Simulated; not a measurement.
# Zr/WSe₂/ZrN, plane by plane

A film of WSe₂ between Zr and ZrN, with empty space beyond the electrodes. The atoms were relaxed with PBE with D3(BJ) dispersion.

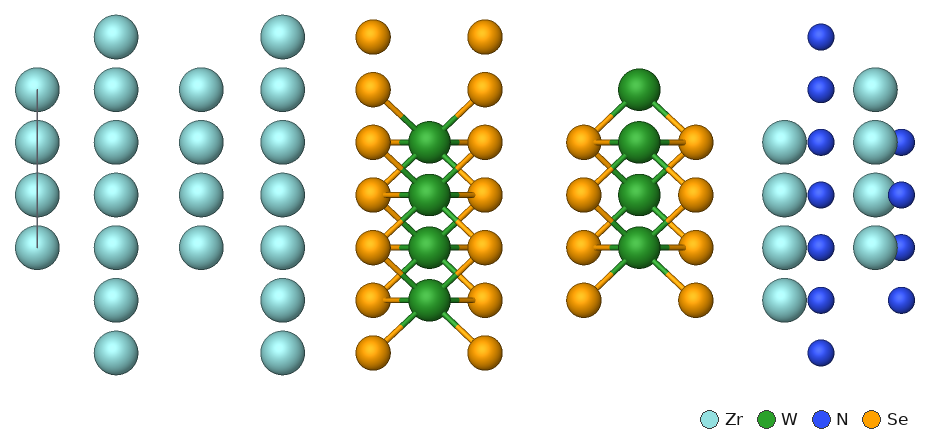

Left to right the picture shows four planes of Zr, six planes that each hold W or Se, and four planes of ZrN. From its first to its last plane the WSe₂ film measures 9.90 Å. Next to it the electrodes' nearest planes stand 2.77 Å away on the left and 2.72 Å on the right. To share one net in the plane, the materials are stretched (+) or compressed (−) along the interface: WSe₂ by −2.1 % and ZrN by −0.7 %.

```
plane  atoms  distance to the next (Å)
    1   1 Zr                      2.42
    2   1 Zr                      2.61
    3   1 Zr                      2.50
    4   1 Zr                      2.77
    5   1 Se                      1.73
    6    1 W                      1.70
    7   1 Se                      3.03
    8   1 Se                      1.70
    9    1 W                      1.73
   10   1 Se                      2.72
   11   1 Zr                      1.12
   12    1 N                      1.67
   13   1 Zr                      0.80
   14    1 N
```

The run (relaxation of atoms, PBE+D3(BJ), Zr3WSe2N, 14 atoms, k-mesh 8×8×1, cutoff 420 eV) took 81 s on 4 threads of Arm Neoverse V2, shared host.
